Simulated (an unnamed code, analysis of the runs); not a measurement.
# From contact to tunnelling in a linear Sc chain, part 4 of 5

How fast does the current decay across a gap in a linear Sc chain?

unnamed code; DFT revPBE, plane waves, PAW; relaxation of a chain's period (the session's first sound run).

So far, conductance of the junction (G₀): step 4 (the open system, stretch of the bond -0.2 Å) 2.33; step 5 (stretch of the bond 0.3 Å) 2.20; step 7 (stretch of the bond 0.7 Å) 1.53; step 8 (stretch of the bond 1.2 Å) 1.07; step 9 (stretch of the bond 1.8 Å) 0.614.

### 10. Landauer integrals

This step: Landauer integrals over the computed T(E), interpolated linearly between its energies (analysis of the runs above).

Numbers from this step:

```
conductance at 300 K, interpolated from T(E) : 0.6150 G₀
thermopower at 300 K                         : 2.368 μV/K
Lorenz number over L0                        : 1.032
spin polarisation of the transmission        : 13.84 %
```

T(E) held rigid; rough near sharp steps of T(E). Table of conductance at 300 K by shift of the leads' level:

```
shift of the leads' level (eV)  conductance at 300 K (G₀)
                          -1.6                      0.192
                          -1.4                      0.285
                          -1.2                      0.477
                          -1.0                      0.643
                          -0.8                      0.704
                          -0.6                      0.781
                          -0.4                      0.801
                          -0.2                      0.726
                           0.0                      0.615
                           0.2                      0.642
                           0.4                      0.711
                           0.6                      0.992
                           0.8                       1.29
                           1.0                       1.10
                           1.2                       1.04
                           1.4                      0.541
                           1.6                      0.438
```

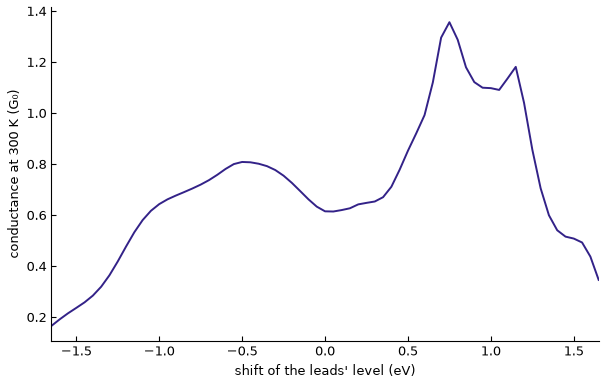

Conductance at 300 K, plotted against shift of the leads' level.

T(E) held rigid; rough near sharp steps of T(E). Table of thermopower at 300 K by shift of the leads' level:

```
shift of the leads' level (eV)  thermopower at 300 K (μV/K)
                         -1.50                        -13.3
                         -1.25                        -19.7
                         -1.00                        -5.12
                         -0.75                        -3.33
                         -0.50                       -0.587
                         -0.25                         4.89
                          0.00                         2.37
                          0.25                        -1.09
                          0.50                        -12.3
                          0.75                      -0.0631
                          1.00                        0.203
                          1.25                         27.8
                          1.50                         3.39
```

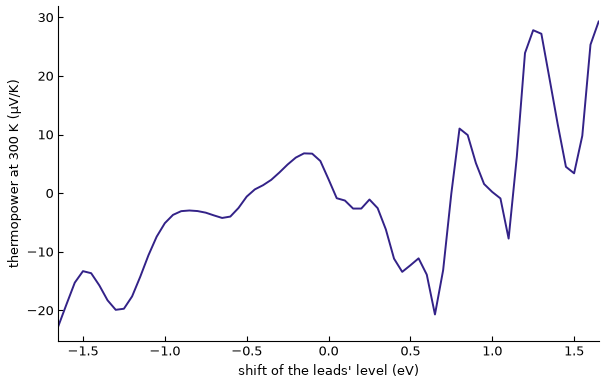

Thermopower at 300 K, plotted against shift of the leads' level.

The two levels move by half the bias each and T(E) is held rigid. Table of current from the zero-bias T(E) by bias:

```
bias (V)  current from the zero-bias T(E) (μA)
   0.000                                     0
   0.100                                  4.79
   0.200                                  9.69
   0.300                                  14.7
   0.400                                  19.9
   0.500                                  25.3
   0.600                                  30.8
   0.700                                  36.4
   0.800                                  42.2
   0.900                                  48.2
   1.000                                  54.4
   1.100                                  61.0
   1.200                                  67.8
   1.300                                  74.8
   1.400                                  82.4
   1.500                                  90.4
   1.600                                  98.3
   1.700                                   106
   1.800                                   113
   1.900                                   120
   2.000                                   127
```

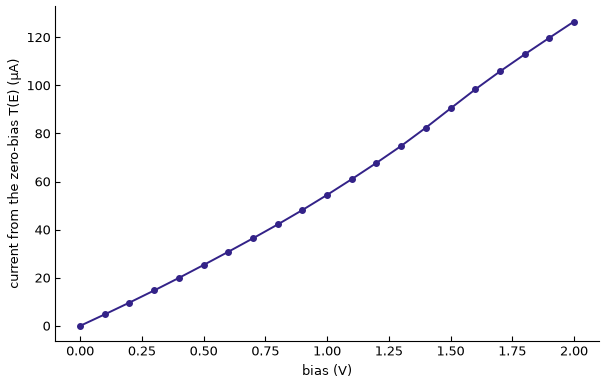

Current from the zero-bias T(E), plotted against bias.

The thermopower is 2.37 μV/K. The Lorenz ratio is 1.03, where the Wiedemann-Franz law gives 1. Moving the level by up to 0.1 eV either way gives -1.3 to 6.7 μV/K.

### 11. Transmission, stretch of the bond 2.5 Å

This step: DFT revPBE, plane waves, PAW; transmission of a junction in a chain (unnamed code).

The bond is now opened by 2.5 Å, the other bonds kept.

The cell differs from the one that the last finished run ended in (c 37.589 → 38.289 Å).

input.yaml reads:

```yaml
crystal:
  lattice:
    - [7.5, 0.0, 0.0]
    - [0.0, 7.5, 0.0]
    - [0.0, 0.0, 38.2888926251]
  atoms:
    - { symbol: Sc, position: [0.5, 0.5, 0.0], spin: 1.06 }
    - { symbol: Sc, position: [0.5, 0.5, 0.077892243], spin: 1.06 }
    - { symbol: Sc, position: [0.5, 0.5, 0.155784485], spin: 1.06 }
    - { symbol: Sc, position: [0.5, 0.5, 0.233676728], spin: 1.06 }
    - { symbol: Sc, position: [0.5, 0.5, 0.311568971], spin: 1.06 }
    - { symbol: Sc, position: [0.5, 0.5, 0.389461214], spin: 1.06 }
    - { symbol: Sc, position: [0.5, 0.5, 0.532646544], spin: 1.06 }
    - { symbol: Sc, position: [0.5, 0.5, 0.610538786], spin: 1.06 }
    - { symbol: Sc, position: [0.5, 0.5, 0.688431029], spin: 1.06 }
    - { symbol: Sc, position: [0.5, 0.5, 0.766323272], spin: 1.06 }
    - { symbol: Sc, position: [0.5, 0.5, 0.844215515], spin: 1.06 }
    - { symbol: Sc, position: [0.5, 0.5, 0.922107757], spin: 1.06 }
magnetization:
  spin_polarized: true
kpoints:
  mp_grid: { grid: [1, 1, 4] }
scf:
  occupations: { method: fermi_dirac, width: 0.05 }
hamiltonian:
  xc: revpbe
output:
  transmission:
    e_range: [-2, 2]
    de: 0.035
    kmesh: [1, 1]
    reduced_basis: true
    leads: [[11, 0]]
  dos: { projected: true, e_range: [-4, 3] }
  write_potential: true
  write_density: true
  volumetric_format: npy
```

On the command line:

```console
$ dft run input.yaml --threads 4 --pin off --max-ram 8192MiB --backend cpu --events-out ev --progress --plain --runs-dir out
```

Numbers of over 12 decimals in the logs are rounded to 6 here.

Output:

```text
[...]
Crystal: 12 atoms, lattice volume = 2153.750 Å³
Basis set: ecut = 420 eV, 42119 PW (Γ)
Bands: 87, of which v1, the nominal top of the filled ones, is band 66 counted from 1 (65 counted from 0)
Symmetry: 16 space group operations
[...]
k-points: 3 of 4
[...]
Starting moments: Σ|m| = 12.72 μB on 12 of 12 sites
[...]
filled         : 11.1 meV under the level at which it is neutral
    channels       : 4.000000e0 up, 1.000000e0 down
[...]
junction   : crystal 0 to crystal 0, -1.49 to 33.82 Å
    transmission   : 3.154203e-1 up, 1.953984e-1 down
[...]
conductance    : 3.5617e13 S/m² at 300 K (3.5643e13 on every other energy)
[...]
resistance     : 2.4551e-2 Ω µm² beyond half of each lead's own
[key lines of the parts left out:]
SCF converged after 37 iterations
Magnetization: 20.1060 μB (76.0530 up, 55.9470 down)
Free energy (F): -25634.101118 eV
Fermi energy:    -1.040818 eV
```

Run time: 62 s. Hardware: 4 threads of AMD EPYC 9R45, shared host; peak memory 4.4 GiB; 3.8 min of CPU time.

Transmission against energy, zero at the Fermi level:

```
energy (eV)  spin up  spin down
     -2.000   0.0296          0
     -1.790   0.0376     0.0110
     -1.615   0.0488     0.0497
     -1.405   0.0623     0.0885
     -1.195   0.0806      0.237
     -0.985    0.122      0.533
     -0.810    0.189      0.541
     -0.600    0.282      0.599
     -0.390    0.306      0.618
     -0.215    0.300      0.392
     -0.005    0.315      0.195
      0.205    0.412      0.166
      0.415    0.511      0.221
      0.590    0.623      0.591
      0.765    0.803       1.65
      0.800    0.834      0.910
      1.010    0.973       1.01
      1.115   0.0668       1.35
      1.185    0.840       1.08
      1.395        0      0.977
      1.605        0      0.573
      1.815   0.0277      0.559
```

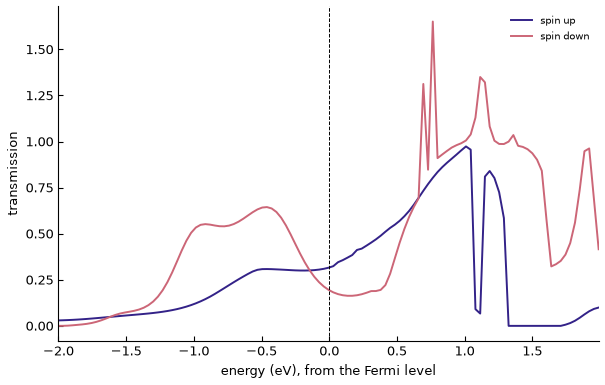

Transmission against energy.

The conductance is 0.259 G₀, with 4 spin-up and 1 spin-down channels open in the lead. The conductance is 0.42 times that of the last run that gave one. The lead's Hamiltonian steps by 79.4 meV, which the program calls too much for a lead. The largest term of the program's error estimate is 15 %.

### 12. Transmission, stretch of the bond 3.3 Å

The bond is now opened by 3.3 Å, the other bonds kept.

The cell differs from the one that the last finished run ended in (c 38.289 → 39.089 Å).

input.yaml, the sections that differ from step 11:

```yaml
crystal:
  lattice:
    - [7.5, 0.0, 0.0]
    - [0.0, 7.5, 0.0]
    - [0.0, 0.0, 39.0888926251]
  atoms:
    - { symbol: Sc, position: [0.5, 0.5, 0.0], spin: 1.06 }
    - { symbol: Sc, position: [0.5, 0.5, 0.076298087], spin: 1.06 }
    - { symbol: Sc, position: [0.5, 0.5, 0.152596173], spin: 1.06 }
    - { symbol: Sc, position: [0.5, 0.5, 0.22889426], spin: 1.06 }
    - { symbol: Sc, position: [0.5, 0.5, 0.305192347], spin: 1.06 }
    - { symbol: Sc, position: [0.5, 0.5, 0.381490434], spin: 1.06 }
    - { symbol: Sc, position: [0.5, 0.5, 0.54221148], spin: 1.06 }
    - { symbol: Sc, position: [0.5, 0.5, 0.618509566], spin: 1.06 }
    - { symbol: Sc, position: [0.5, 0.5, 0.694807653], spin: 1.06 }
    - { symbol: Sc, position: [0.5, 0.5, 0.77110574], spin: 1.06 }
    - { symbol: Sc, position: [0.5, 0.5, 0.847403827], spin: 1.06 }
    - { symbol: Sc, position: [0.5, 0.5, 0.923701913], spin: 1.06 }
# magnetization, kpoints, scf, hamiltonian, output: as in step 11
```

Output:

```text
[...]
Crystal: 12 atoms, lattice volume = 2198.750 Å³
Basis set: ecut = 420 eV, 43067 PW (Γ)
Bands: 87, of which v1, the nominal top of the filled ones, is band 66 counted from 1 (65 counted from 0)
Symmetry: 16 space group operations
[...]
k-points: 3 of 4
[...]
Starting moments: Σ|m| = 12.72 μB on 12 of 12 sites
[...]
filled         : 10.4 meV under the level at which it is neutral
    channels       : 4.000000e0 up, 1.000000e0 down
[...]
junction   : crystal 0 to crystal 0, -1.49 to 34.62 Å
    transmission   : 9.725765e-2 up, 5.619635e-2 down
[...]
conductance    : 1.0719e13 S/m² at 300 K (1.0731e13 on every other energy)
[...]
resistance     : 8.9960e-2 Ω µm² beyond half of each lead's own
[key lines of the parts left out:]
SCF converged after 34 iterations
Magnetization: 20.0517 μB (76.0259 up, 55.9741 down)
Free energy (F): -25634.041226 eV
Fermi energy:    -1.073598 eV
```

Wall time 64 s (4 threads); peak memory 4.5 GiB.

Table of transmission by energy, zero at the Fermi level:

```
energy (eV)  spin up  spin down
     -2.000  0.00528          0
     -1.790  0.00696    0.00211
     -1.615  0.00938     0.0110
     -1.405   0.0124     0.0198
     -1.195   0.0167     0.0572
     -0.985   0.0273      0.171
     -0.810   0.0463      0.184
     -0.600   0.0775      0.224
     -0.390   0.0898      0.227
     -0.215   0.0901      0.117
     -0.005   0.0973     0.0562
      0.205    0.134     0.0525
      0.415    0.188     0.0758
      0.590    0.248      0.252
      0.800    0.408      0.453
      1.010    0.627      0.642
      1.045    0.656      0.661
      1.115    0.402      0.757
      1.185    0.923      0.694
      1.255     1.00      0.695
      1.395        0      0.714
      1.605        0      0.103
      1.815  0.00686      0.386
      1.920   0.0212      0.985
```

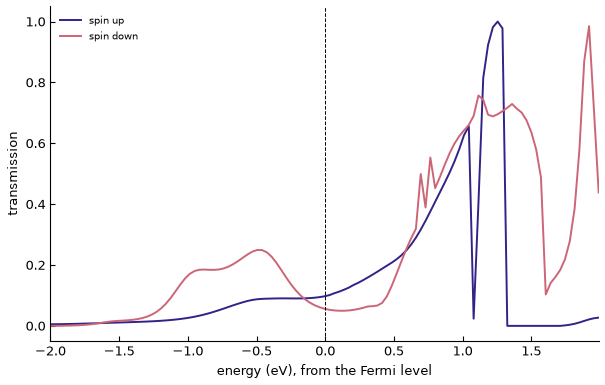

Transmission against energy.

The conductance is 0.0778 G₀, with 4 spin-up and 1 spin-down channels open in the lead. The conductance is 0.30 times that of the last run that gave one. The lead's Hamiltonian steps by 86.8 meV, which the program calls too much for a lead. The largest term of the program's error estimate is 16 %.

### 13. The open system, stretch of the bond 4.2 Å

The bond is now opened by 4.2 Å, the other bonds kept.

The cell differs from the one that the last finished run ended in (c 39.089 → 39.989 Å).

input.yaml, the sections that differ from step 12:

```yaml
crystal:
  lattice:
    - [7.5, 0.0, 0.0]
    - [0.0, 7.5, 0.0]
    - [0.0, 0.0, 39.9888926251]
  atoms:
    - { symbol: Sc, position: [0.5, 0.5, 0.0], spin: 1.06 }
    - { symbol: Sc, position: [0.5, 0.5, 0.074580903], spin: 1.06 }
    - { symbol: Sc, position: [0.5, 0.5, 0.149161806], spin: 1.06 }
    - { symbol: Sc, position: [0.5, 0.5, 0.223742709], spin: 1.06 }
    - { symbol: Sc, position: [0.5, 0.5, 0.298323612], spin: 1.06 }
    - { symbol: Sc, position: [0.5, 0.5, 0.372904515], spin: 1.06 }
    - { symbol: Sc, position: [0.5, 0.5, 0.552514582], spin: 1.06 }
    - { symbol: Sc, position: [0.5, 0.5, 0.627095485], spin: 1.06 }
    - { symbol: Sc, position: [0.5, 0.5, 0.701676388], spin: 1.06 }
    - { symbol: Sc, position: [0.5, 0.5, 0.776257291], spin: 1.06 }
    - { symbol: Sc, position: [0.5, 0.5, 0.850838194], spin: 1.06 }
    - { symbol: Sc, position: [0.5, 0.5, 0.925419097], spin: 1.06 }
# magnetization, kpoints, scf, hamiltonian, output: as in step 12
```

Output:

```text
[...]
Crystal: 12 atoms, lattice volume = 2249.375 Å³
Basis set: ecut = 420 eV, 44037 PW (Γ)
Bands: 87, of which v1, the nominal top of the filled ones, is band 66 counted from 1 (65 counted from 0)
Symmetry: 16 space group operations
[...]
k-points: 3 of 4
[...]
Starting moments: Σ|m| = 12.72 μB on 12 of 12 sites
[...]
filled         : 9.8 meV under the level at which it is neutral
    channels       : 4.000000e0 up, 1.000000e0 down
[...]
junction   : crystal 0 to crystal 0, -1.49 to 35.52 Å
    transmission   : 2.362396e-2 up, 1.325407e-2 down
[...]
conductance    : 2.5804e12 S/m² at 300 K (2.5837e12 on every other energy)
[...]
resistance     : 3.8428e-1 Ω µm² beyond half of each lead's own
[key lines of the parts left out:]
SCF converged after 37 iterations
Magnetization: 20.0386 μB (76.0193 up, 55.9807 down)
Free energy (F): -25634.025108 eV
Fermi energy:    -1.112332 eV
```

Run time: 67 s. Hardware: 4 threads; peak memory 4.6 GiB.

The conductance is 0.0187 G₀, with 4 spin-up and 1 spin-down channels open in the lead. The conductance is 0.24 times that of the last run that gave one. The lead's Hamiltonian steps by 89.3 meV, which the program calls too much for a lead. The largest term of the program's error estimate is 15 %.

### 14. Side by side

Times are for 4 threads of AMD EPYC 9R45, shared host. Results by setting:

```
no.  stretch of the bond (Å)  conductance at 300 K (G₀)  time  memory (GiB)
  1                     -0.2                      2.327  36 s           4.1
  2                      0.3                      2.195  44 s           4.2
  3                      0.7                      1.525  47 s           4.2
  4                      1.2                      1.068  51 s           4.3
  5                      1.8                     0.6145  49 s           4.3
  6                      2.5                     0.2586  62 s           4.4
  7                      3.3                    0.07782  64 s           4.5
  8                      4.2                    0.01873  67 s           4.6
```

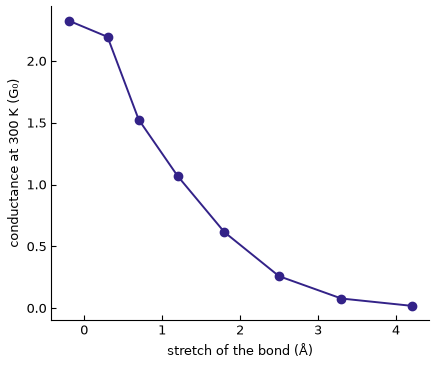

The series as plots.

The runs together, line spin up. The transmission, spin up by energy, zero at the Fermi level:

```
energy (eV)   -0.2    0.3    1.2    1.8      3.3      4.2
     -2.000  0.989  0.962  0.384  0.124  0.00528   7.2e-4
     -1.510  0.996  0.983  0.550  0.212   0.0109  0.00167
     -0.985  0.997  0.990  0.727  0.384   0.0273  0.00480
     -0.495   2.71   2.63   1.12  0.686   0.0875   0.0184
     -0.005   3.45   3.16   1.14  0.687   0.0973   0.0236
      0.205   5.43   5.01   1.82  0.918    0.134   0.0347
      0.485   5.46   4.98   1.44  0.959    0.208   0.0600
      0.590   5.61   4.80   1.41   1.00    0.248   0.0732
      0.695   5.33   3.98   1.28   1.04    0.316   0.0962
      1.010   1.85   1.67  0.976  0.992    0.627    0.242
      1.115   1.73   1.50  0.616  0.465    0.402    0.160
      1.150   1.70   1.46  0.666  0.671    0.815    0.396
      1.500      0      0      0      0        0        0
```

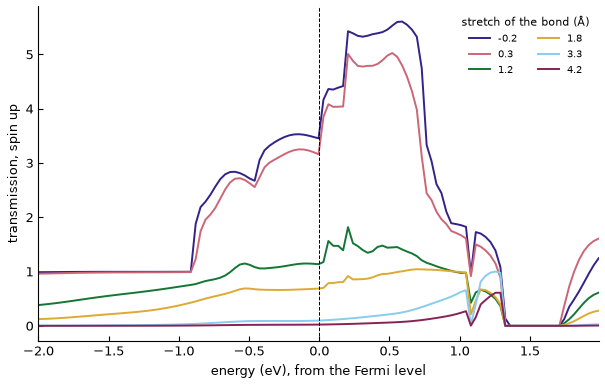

Transmission, spin up against energy.

### 15. The trend

This step: exponential fit of the tunnelling conductance (analysis of the runs above).

A straight line through the logarithm tests for exponential decay.

Conductance of the junction against stretch of one bond:

```
stretch of one bond (Å)  conductance of the junction (G₀)
                  1.800                             0.614
                  2.500                             0.259
                  3.300                            0.0778
                  4.200                            0.0187
```

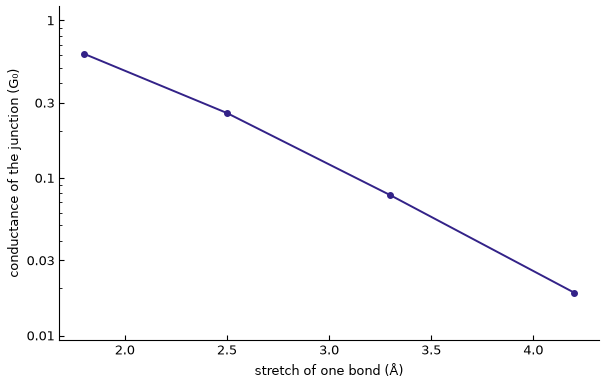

Conductance of the junction, plotted against stretch of one bond.

Least-squares line through the logarithm of the conductance of the junction (ln values against stretch of one bond). The fit:

```
 slope  intercept  r.m.s. residual  points
-1.463      2.224          0.06773       4
```

By hand, from the two widest gaps: β = ln(0.0778 / 0.0187) / 0.9 Å = 1.58 per Å. With G ∝ exp(−2κd), κ = 0.791 Å⁻¹, and a flat barrier of ħ²κ²/2m = 3.81 eV·Å² × κ² = 2.38 eV would give it.

(Part 4 of 5 ends here.)

[Logs are printed without paths, hosts, clocks, repeated set-up lines and the standing remarks that a program may print on its own settings, such as how far it seeks lower states.]

[Hosts, paths, dates, database ids (printed as entryN), source tags and the programs' standing remarks are cut or masked in the printed files.]
